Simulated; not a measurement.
# OCH3 on Cu(100), bridge start, 2x2 cell: work function, bands and core levels, part 2 of 3

What would XPS and UPS show for OCH3 on Cu(100), bridge start, 2x2 cell?

DFT, PBE, plane-wave PAW, scalar-relativistic; PAW set soft_1.

So far, work function, upper face (eV): step 2 (the clean face) 4.45.

### Step 3. Relaxation

System of this step: Cu20H3CO. The cell holds 25 atoms: 3 H, 1 C, 1 O and 20 Cu. Cell: a = 5.134 Å, b = 5.134 Å, c = 25.510 Å, α = 90.0°, β = 90.0°, γ = 90.0°. It derives from Cu. How the cell was made: adsorbate; added: OCH3; site: bridge; coverage 0.25 monolayer; cell: 2x2; on one face. Regions: ad, 5 atoms (3 H, 1 C and 1 O); L1, 4 atoms (4 Cu); L2, 4 atoms (4 Cu); L3, 4 atoms (4 Cu); rest, 8 atoms (8 Cu). Vacuum lies along c.

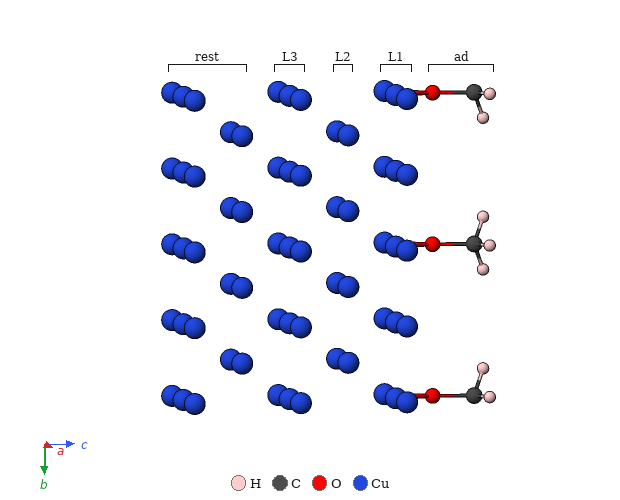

The cell of this step (hydrogen pink, carbon dark grey, oxygen red, copper blue). Bonds to atoms that aren't drawn are left out. 1×2×1 cells are drawn. Some periodic images of atoms are drawn too.

The cut or typed positions aren't at rest, and spectra shift with geometry, so the relaxation comes first. 12 atoms are held to stand for the bulk. A dipole correction cancels the field between unlike faces.

Contents of input.yaml:

```yaml
crystal:
  lattice:
    - [5.1335952314, 0.0, 0.0]
    - [0.0, 5.1335952314, 0.0]
    - [0.0, 0.0, 25.51]
  atoms:
    - { symbol: H, position: [0.452126549, 0.0, 0.705997648] }
    - { symbol: H, position: [0.15432158, 0.173367778, 0.705997648] }
    - { symbol: H, position: [0.154159711, 0.826632222, 0.705997648] }
    - { symbol: C, position: [0.252468276, 0.0, 0.691101529] }
    - { symbol: O, position: [0.250700809, 0.0, 0.635437083] }
    - { symbol: Cu, position: [0.0, 0.0, 0.578596629] }
    - { symbol: Cu, position: [0.5, 0.0, 0.578596629] }
    - { symbol: Cu, position: [0.0, 0.5, 0.578596629] }
    - { symbol: Cu, position: [0.5, 0.5, 0.578596629] }
    - { symbol: Cu, position: [0.25, 0.25, 0.50744806] }
    - { symbol: Cu, position: [0.75, 0.25, 0.50744806] }
    - { symbol: Cu, position: [0.25, 0.75, 0.50744806] }
    - { symbol: Cu, position: [0.75, 0.75, 0.50744806] }
    - { symbol: Cu, position: [0.0, 0.0, 0.43629949] }
    - { symbol: Cu, position: [0.5, 0.0, 0.43629949] }
    - { symbol: Cu, position: [0.0, 0.5, 0.43629949] }
    - { symbol: Cu, position: [0.5, 0.5, 0.43629949] }
    - { symbol: Cu, position: [0.25, 0.25, 0.365150921] }
    - { symbol: Cu, position: [0.75, 0.25, 0.365150921] }
    - { symbol: Cu, position: [0.25, 0.75, 0.365150921] }
    - { symbol: Cu, position: [0.75, 0.75, 0.365150921] }
    - { symbol: Cu, position: [0.0, 0.0, 0.294002352] }
    - { symbol: Cu, position: [0.5, 0.0, 0.294002352] }
    - { symbol: Cu, position: [0.0, 0.5, 0.294002352] }
    - { symbol: Cu, position: [0.5, 0.5, 0.294002352] }
kpoints:
  mp_grid: { grid: [6, 6, 1] }
scf:
  occupations: { method: fermi_dirac, width: 0.05 }
  n_extra_bands: 19
hamiltonian:
  xc: pbe
  pseudopotentials: { kind: paw, paw: { folder: soft_1 } }
output:
  forces: true
  write_potential: true
  volumetric_format: []
efield:
  axis: 3
  dipole_correction: true
relax:
  f_tol: 0.03
  max_steps: 45
  constraints: [{ sites: [13, 14, 15, 16, 17, 18, 19, 20, 21, 22, 23, 24] }]
```

The run is started by

```
> dft run input.yaml --threads 8 --pin off --max-ram 40960MiB --backend cuda --events-out ev --progress --plain --runs-dir out
```

Numbers of over 12 decimals in the logs are rounded to 6 here.

Log:

```text
[...]
concurrent solve slots: 7 of 8 are kept, ahead of what memory takes: no pass of the eigensolver takes more rounds on 7
[...]
Crystal: 25 atoms, lattice volume = 672.285 Å³
Basis set: ecut = 420 eV, 13173 PW (Γ), exchange–correlation on 72×72×360 points (8 copies of the dense FFT grid, shifted against one another)
Bands: 216, of which v1, the nominal top of the filled ones, is band 197 counted from 1 (196 counted from 0)
Symmetry: 1 space group operations
[...]
k-points: 20 of 36 (time reversal used)
[...]
SCF iter   1: F=—  HF=-133384.528815 eV  |F-HF|=—  |Δ(HF+E_count)|=         —  Δρ=1.56e-1  dr2=1.06e2  ethr=3.10e-3  p=0.000 e·Å  D=8.36e-6 V/Å  ΔV_dip=-0.00 eV  dr2_dipole=4.60e-1  V_vac-E_F(+/−)=4.37/4.37 eV  ⟨swp⟩=6.4  Hψ=17371  notcnv=0  defer=29
[...]
SCF iter   2: F=—  HF=-133475.787355 eV  |F-HF|=—  |Δ(HF+E_count)|=    9.13e1  Δρ=2.98e-1  dr2=3.54e2  ethr=3.10e-3  p=0.362 e·Å  D=9.75e-2 V/Å  ΔV_dip=-2.49 eV  dr2_dipole=3.97e0  V_vac-E_F(+/−)=0.26/2.74 eV  ⟨swp⟩=4.0  Hψ=14305  notcnv=0  defer=145  recentre
[...]
SCF iter  10: F=-133364.549570 eV  HF=-133364.549524 eV  |F-HF|=4.62e-5  |Δ(HF+E_count)|=   6.40e-5  Δρ=4.94e-5  dr2=1.36e-5  ethr=5.73e-9  p=0.104 e·Å  D=2.80e-2 V/Å  ΔV_dip=-0.71 eV  dr2_dipole=1.32e-6  V_vac-E_F(+/−)=3.82/4.54 eV  ⟨swp⟩=11.6  Hψ=56367  notcnv=0
SCF 1 converged in 10 iterations: F = -133364.549570 eV  dr2 = 1.36e-5
[...]
relax step   1: F+E_penalty+E_count = -133364.54957014 eV  Δ(F+E_penalty+E_count) = +0.000e0 eV  max|allowed force component| = 5.889e-1 eV/Å  Δτ_max = 0.0000 Å  (10 SCF iters, dr2 threshold 2.25e-5 eV, accepted)
[...]
SCF 3 converged in 8 iterations: F = -133364.657884 eV  dr2 = 6.41e-6
[...]
relax step   4: F+E_penalty+E_count = -133364.65848549 eV  Δ(F+E_penalty+E_count) = -6.013e-4 eV  max|allowed force component| = 4.787e-2 eV/Å  Δτ_max = 0.0089 Å  (7 SCF iters, accepted)
[...]
SCF 6 converged in 7 iterations: F = -133364.659140 eV  dr2 = 5.36e-8
[...]
relax step   7: F+E_penalty+E_count = -133364.66111900 eV  Δ(F+E_penalty+E_count) = -1.979e-3 eV  max|allowed force component| = 4.943e-2 eV/Å  Δτ_max = 0.0433 Å  (8 SCF iters, accepted)
[...]
relax step  10: F+E_penalty+E_count = -133364.72201055 eV  Δ(F+E_penalty+E_count) = -2.871e-2 eV  max|allowed force component| = 2.533e-1 eV/Å  Δτ_max = 0.1983 Å  (7 SCF iters, dr2 threshold 2.54e-5 eV, accepted)
[...]
relax step  13: F+E_penalty+E_count = -133364.74534841 eV  Δ(F+E_penalty+E_count) = -6.890e-3 eV  max|allowed force component| = 1.129e-2 eV/Å  Δτ_max = 0.0966 Å  (9 SCF iters, accepted)
[...]
SCF 15 converged in 6 iterations: F = -133364.747264 eV  dr2 = 2.35e-7
[...]
relax step  16: F+E_penalty+E_count = -133364.74784394 eV  Δ(F+E_penalty+E_count) = -5.798e-4 eV  max|allowed force component| = 4.950e-3 eV/Å  Δτ_max = 0.0430 Å  (8 SCF iters, accepted)
[...]
--- Relaxed structure (16 steps of the walk, 16 accepted, 0 SCFs on fresh bases) ---
  F+E_penalty+E_count = -133364.74784394 eV   max|allowed force component| = 4.950e-3 eV/Å
  atoms:
    - { symbol: H, position: [0.426910, 0.010677, 0.707978] }
    - { symbol: H, position: [0.246049, 0.277125, 0.681252] }
    - { symbol: H, position: [0.078893, 1.003685, 0.708751] }
    - { symbol: C, position: [0.250543, 0.063094, 0.685712] }
    - { symbol: O, position: [0.250321, -0.067777, 0.636460] }
    - { symbol: Cu, position: [-0.00631202, 0.00209286, 0.580322] }
    - { symbol: Cu, position: [0.506526, 0.00237429, 0.580296] }
    - { symbol: Cu, position: [-0.00299419, 0.499631, 0.574417] }
    - { symbol: Cu, position: [0.502932, 0.499796, 0.574421] }
    - { symbol: Cu, position: [0.250011, 0.247966, 0.507496] }
    - { symbol: Cu, position: [0.750026, 0.242929, 0.508647] }
    - { symbol: Cu, position: [0.250005, 0.751278, 0.506801] }
    - { symbol: Cu, position: [0.750017, 0.755709, 0.508010] }
    - { symbol: Cu, position: [0.0, 0.0, 0.43629949] }
    - { symbol: Cu, position: [0.500000, 0.0, 0.43629949] }
    - { symbol: Cu, position: [0.0, 0.500000, 0.43629949] }
    - { symbol: Cu, position: [0.500000, 0.500000, 0.43629949] }
    - { symbol: Cu, position: [0.250000, 0.250000, 0.365150921] }
    - { symbol: Cu, position: [0.750000, 0.250000, 0.365150921] }
    - { symbol: Cu, position: [0.250000, 0.750000, 0.365150921] }
    - { symbol: Cu, position: [0.750000, 0.750000, 0.365150921] }
    - { symbol: Cu, position: [0.0, 0.0, 0.294002] }
    - { symbol: Cu, position: [0.500000, 0.0, 0.294002] }
    - { symbol: Cu, position: [0.0, 0.500000, 0.294002] }
    - { symbol: Cu, position: [0.500000, 0.500000, 0.294002] }
```

Elapsed: 23 s, on 1 × NVIDIA GB200 with 8 threads of Arm Neoverse V2, shared host; peak memory 1.7 GiB; 95 s of CPU time.

This run has no spin polarisation although its electron count is odd.

Step by step:

| step | energy less that of the first step (eV) | largest force component (eV/Å) |
| --- | --- | --- |
| 1 | 0.0000 | 0.5889 |
| 2 | -0.0646 | 0.3809 |
| 3 | -0.1083 | 0.0661 |
| 4 | -0.1089 | 0.0479 |
| 5 | -0.1091 | 0.0158 |
| 6 | -0.1096 | 0.0258 |
| 7 | -0.1115 | 0.0494 |
| 8 | -0.1309 | 0.2244 |
| 9 | -0.1437 | 0.1891 |
| 10 | -0.1724 | 0.2533 |
| 11 | -0.1886 | 0.0647 |
| 12 | -0.1889 | 0.1169 |
| 13 | -0.1958 | 0.0113 |
| 14 | -0.1965 | 0.1594 |
| 15 | -0.1977 | 0.0327 |
| 16 | -0.1983 | 0.0050 |

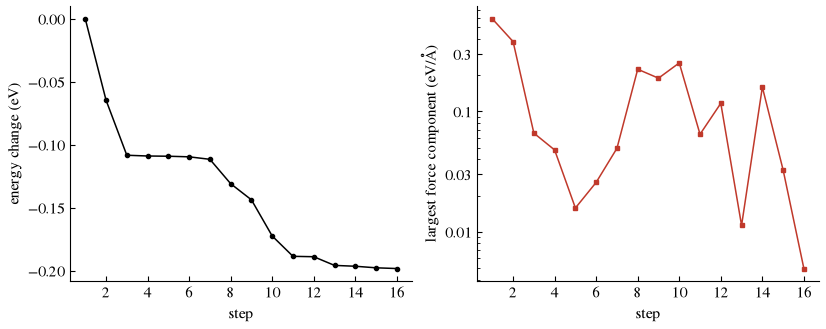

Energy and largest force along the relaxation.

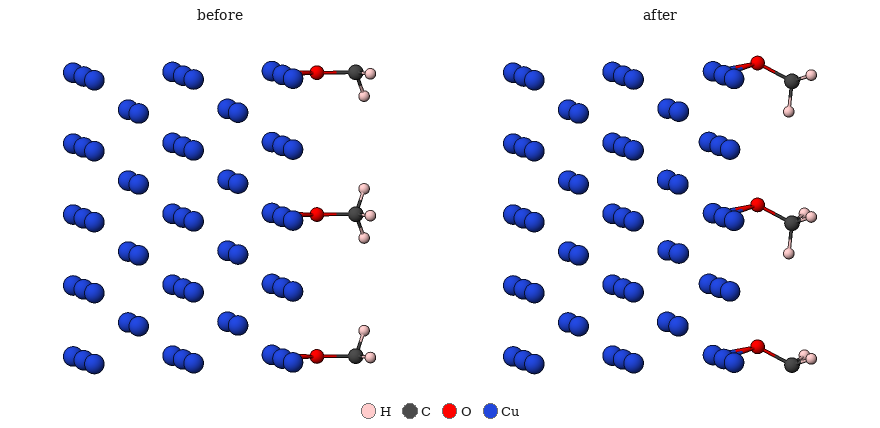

Before and after, at one scale. Bonds to atoms that aren't drawn are left out.

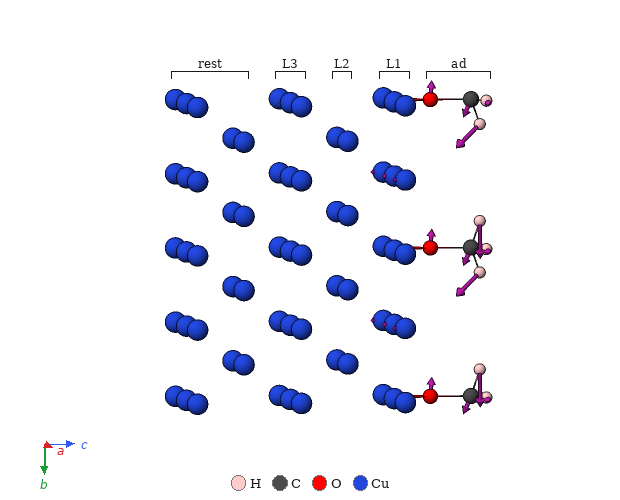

Displacements in the relaxation, exaggerated; the longest in the cell stands for 0.99 Å. Bonds to atoms that aren't drawn are left out. 1×2×1 cells are drawn. Some periodic images of atoms are drawn too.

The atoms that moved most (Å):

| atom | dx | dy | dz | length |
| --- | --- | --- | --- | --- |
| H3 | -0.386 | 0.909 | 0.070 | 0.990 |
| H2 | 0.471 | 0.533 | -0.631 | 0.951 |
| C4 | -0.010 | 0.324 | -0.137 | 0.352 |
| O5 | -0.002 | -0.348 | 0.026 | 0.349 |
| H1 | -0.129 | 0.055 | 0.051 | 0.149 |
| Cu8 | -0.015 | -0.002 | -0.107 | 0.108 |
| Cu9 | 0.015 | -0.001 | -0.107 | 0.108 |
| Cu7 | 0.034 | 0.012 | 0.043 | 0.056 |

Numbers from this step:

```yaml
free_energy: -133364.7478 eV
energy_at_zero_smearing: -133364.7207 eV
smearing_term_ts: 0.05429 eV
fermi_energy: 3.328 eV
symmetry_operations: 1
work_function_upper_face: 4.038 eV
work_function_lower_face: 4.540 eV
```

The relaxation ends 7.9 meV an atom lower, with a largest force component of 0.0050 eV/Å on the free atoms. For the work function, upper face, step 2 gave 4.45 eV; this run, with 25 atoms, gives 4.04 eV (-9 %).

### Step 4. Bands by layer

This is the main run. States are solved along the surface zone's path and weighed by where they lie along the normal, since photoemission sees the top layers. The cell holds 4 small cells, so the bands are unfolded.

Contents of input.yaml:

```yaml
crystal:
  lattice:
    - [5.1335952314, 0.0, 0.0]
    - [0.0, 5.1335952314, 0.0]
    - [0.0, 0.0, 25.51]
  atoms:
    - { symbol: H, position: [0.426909929, 0.0106765443, 0.7079781621] }
    - { symbol: H, position: [0.2460487414, 0.2771248513, 0.6812517776] }
    - { symbol: H, position: [0.0788927237, 1.0036850121, 0.7087507352] }
    - { symbol: C, position: [0.2505434041, 0.0630940025, 0.6857116276] }
    - { symbol: O, position: [0.2503213303, -0.0677765867, 0.6364598018] }
    - { symbol: Cu, position: [-0.0063120221, 0.0020928617, 0.5803218128] }
    - { symbol: Cu, position: [0.5065260378, 0.0023742851, 0.5802958639] }
    - { symbol: Cu, position: [-0.0029941857, 0.4996313321, 0.5744168177] }
    - { symbol: Cu, position: [0.5029323826, 0.4997957749, 0.5744214449] }
    - { symbol: Cu, position: [0.2500107978, 0.2479658465, 0.5074957998] }
    - { symbol: Cu, position: [0.7500260413, 0.242928581, 0.5086472648] }
    - { symbol: Cu, position: [0.2500051037, 0.7512776171, 0.5068011244] }
    - { symbol: Cu, position: [0.7500168603, 0.7557088521, 0.5080098435] }
    - { symbol: Cu, position: [0.0, 0.0, 0.43629949] }
    - { symbol: Cu, position: [0.5, 0.0, 0.43629949] }
    - { symbol: Cu, position: [0.0, 0.5, 0.43629949] }
    - { symbol: Cu, position: [0.5, 0.5, 0.43629949] }
    - { symbol: Cu, position: [0.25, 0.25, 0.365150921] }
    - { symbol: Cu, position: [0.75, 0.25, 0.365150921] }
    - { symbol: Cu, position: [0.25, 0.75, 0.365150921] }
    - { symbol: Cu, position: [0.75, 0.75, 0.365150921] }
    - { symbol: Cu, position: [0.0, 0.0, 0.294002352] }
    - { symbol: Cu, position: [0.5, 0.0, 0.294002352] }
    - { symbol: Cu, position: [0.0, 0.5, 0.294002352] }
    - { symbol: Cu, position: [0.5, 0.5, 0.294002352] }
kpoints:
  mp_grid: { grid: [8, 8, 1] }
scf:
  occupations: { method: fermi_dirac, width: 0.05 }
  n_extra_bands: 20
hamiltonian:
  xc: pbe
  pseudopotentials: { kind: paw, paw: { folder: soft_1 } }
output:
  forces: true
  write_potential: true
  volumetric_format: []
  dos:
    projected:
      site_lists:
        adsorbate: [0, 1, 2, 3, 4]
        layer_1: [5, 6, 7, 8]
        layer_2: [9, 10, 11, 12]
        layer_3: [13, 14, 15, 16]
        other_layers: [17, 18, 19, 20, 21, 22, 23, 24]
    de: 0.05
    e_range: [-30, 12]
    method: { smearing: { sigma: 0.15, scheme: gaussian } }
  eigenstates:
    kpoints:
      - [0.0, 0.0, 0.0]
      - [-0.07142857, -0.07142857, 0.0]
      - [-0.14285714, -0.14285714, 0.0]
      - [-0.21428571, -0.21428571, 0.0]
      - [-0.28571429, -0.28571429, 0.0]
      - [-0.35714286, -0.35714286, 0.0]
      # [... 24 more points ...]
      - [0.0, -0.2, 0.0]
      - [0.0, -0.1, 0.0]
    e_range: [-8.0, 4.0]
    unfold:
      supercell_matrix: [[2, 0, 0], [0, 2, 0], [0, 0, 1]]
      layers:
        axis: 3
        edges: [0.137201, 0.392982, 0.401015, 0.601738, 0.608389, 0.86555]
efield:
  axis: 3
  dipole_correction: true
```

Log:

```text
[...]
Crystal: 25 atoms, lattice volume = 672.285 Å³
Basis set: ecut = 420 eV, 13173 PW (Γ), exchange–correlation on 72×72×360 points (8 copies of the dense FFT grid, shifted against one another)
Bands: 217, of which v1, the nominal top of the filled ones, is band 197 counted from 1 (196 counted from 0)
Symmetry: 1 space group operations
[...]
k-points: 34 of 64 (time reversal used)
[...]
SCF iter   1: F=—  HF=-133384.616209 eV  |F-HF|=—  |Δ(HF+E_count)|=         —  Δρ=1.55e-1  dr2=1.05e2  ethr=3.10e-3  p=-0.000 e·Å  D=-1.62e-6 V/Å  ΔV_dip=0.00 eV  dr2_dipole=5.67e-1  V_vac-E_F(+/−)=4.39/4.39 eV  ⟨swp⟩=6.2  Hψ=29675  notcnv=0  defer=68
[...]
SCF iter   4: F=—  HF=-133364.875711 eV  |F-HF|=—  |Δ(HF+E_count)|=    1.93e0  Δρ=1.56e-2  dr2=1.03e0  ethr=2.76e-3  p=0.010 e·Å  D=2.78e-3 V/Å  ΔV_dip=-0.07 eV  dr2_dipole=6.66e-2  V_vac-E_F(+/−)=4.40/4.48 eV  ⟨swp⟩=2.1  Hψ=13011  notcnv=0  defer=335
[...]
SCF 1 converged in 15 iterations: F = -133364.762405 eV  dr2 = 3.35e-8
[...]
SCF converged after 15 iterations
[...]
```

Run time: 9.5 s. Hardware: 1 × NVIDIA GB200 with 8 threads; peak memory 4.3 GiB; 44 s of CPU time.

In the SCF lines HF is the Harris–Foulkes energy and dr2 the Hartree energy of the density residual, in eV; the loop may stop once dr2 is under the threshold and the program's other checks hold. Hψ counts applications of the Hamiltonian.

Numbers from this step:

* free energy: -133364.7624 eV
* energy at zero smearing: -133364.7337 eV
* smearing term TS: 0.05747 eV
* Fermi energy: 3.332 eV
* DOS at the Fermi level: 6.861 states/eV/cell
* work function, upper face: 4.039 eV

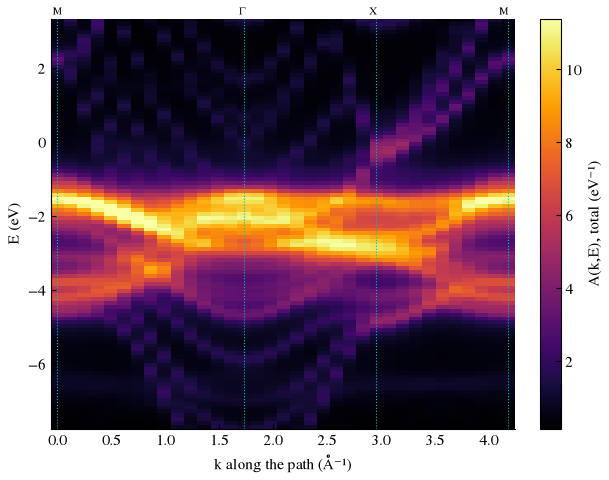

A(k,E), total over k along the path and E. Zero: Fermi level.

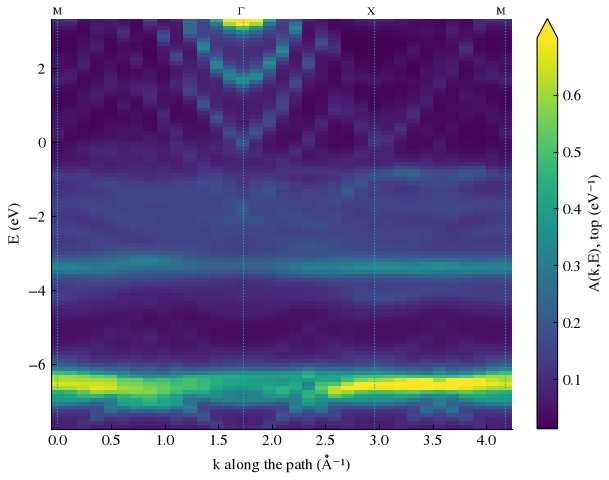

A(k,E), top over k along the path and E. Zero: Fermi level.

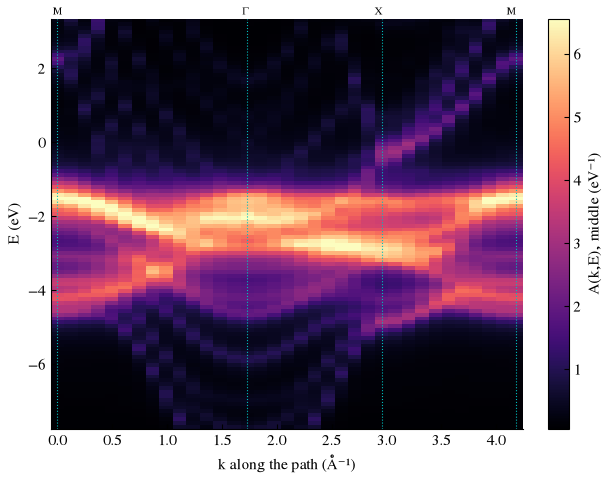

A(k,E), middle over k along the path and E. Zero: Fermi level.

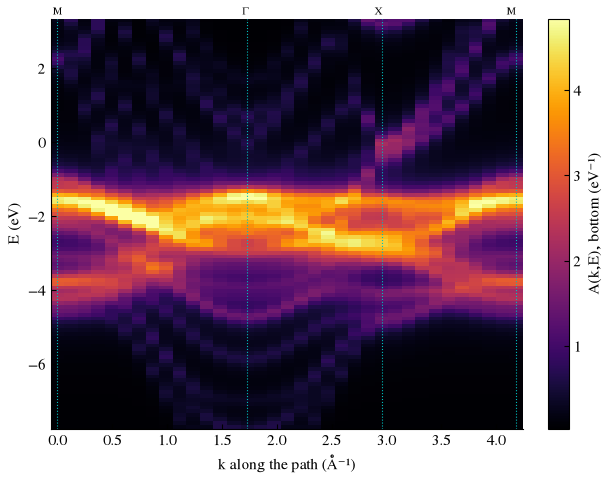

A(k,E), bottom over k along the path and E. Zero: Fermi level.

Peaks of A(k,E) at the labelled points: for each region the eleven nearest the zero at most, each over 6 % of that point's highest, less those above the energy where the solved bands run out; weight and spread sum the levels within three half widths or 0.3 eV, so near peaks share levels. Peaks of the spectral function, the first 40 of 91 rows:

```csv
point,weight on,E (eV),A (1/eV),weight near the peak,rms spread of levels (eV)
M,total,-4.2,6.75,8.813,0.334
M,total,-3.78,7.003,7.466,0.289
M,total,-3.1,4.37,3.562,0.303
M,total,-1.54,11.4,12.08,0.282
M,total,2.22,3.031,1.988,0.133
M,top,-6.56,0.661,0.69,0.244
M,top,-4.2,0.134,0.107,0.267
M,top,-3.4,0.331,0.259,0.209
M,top,-2.36,0.149,0.145,0.319
M,top,-1.66,0.147,0.149,0.311
M,top,-0.92,0.135,0.103,0.23
M,top,0.26,0.063,0.048,0.231
M,top,1.68,0.069,0.056,0.257
M,top,2.2,0.046,0.056,0.257
M,top,3.34,0.097,0.121,0.22
M,middle,-4.54,3.264,3.449,0.198
M,middle,-4.2,4.18,5.189,0.328
M,middle,-3.8,3.618,4.06,0.288
M,middle,-3.1,2.587,1.992,0.295
M,middle,-1.5,6.591,6.744,0.256
M,middle,2.22,1.843,1.21,0.128
M,bottom,-4.22,2.335,3.397,0.329
M,bottom,-3.78,3.168,3.024,0.267
M,bottom,-3.1,1.541,1.271,0.309
M,bottom,-1.58,4.647,4.979,0.303
M,bottom,-1.08,2.475,3.859,0.235
M,bottom,2.24,1.037,0.651,0.083
Γ,total,-5.88,1.727,1.072,0.174
Γ,total,-4.66,3.466,2.977,0.233
Γ,total,-4.2,3.188,3.986,0.337
Γ,total,-3.92,3.154,3.186,0.318
Γ,total,-2.82,7.639,8.538,0.295
Γ,total,-2.02,11.18,13.79,0.338
Γ,total,-1.52,10.84,12.53,0.265
Γ,total,-0.04,1.422,0.712,0.172
Γ,total,0.68,1.221,0.602,0.12
Γ,total,1.68,1.251,0.695,0.111
Γ,total,3.32,1.505,0.908,0.046
Γ,top,-6.94,0.314,0.29,0.192
Γ,top,-6.36,0.426,0.366,0.193
```

[end of part 2 of 3]

[Logs are printed without paths, hosts, clocks, repeated set-up lines and the standing remarks that a program may print on its own settings, such as how far it seeks lower states.]

[Hosts, paths, dates, database ids (printed as entryN), source tags and the programs' standing remarks are cut or masked in the printed files.]

[Maps of the electrostatic potential energy from the program leave out the sawtooth potential of an applied field or a dipole correction, so their vacuum need not be flat; work functions include it.]
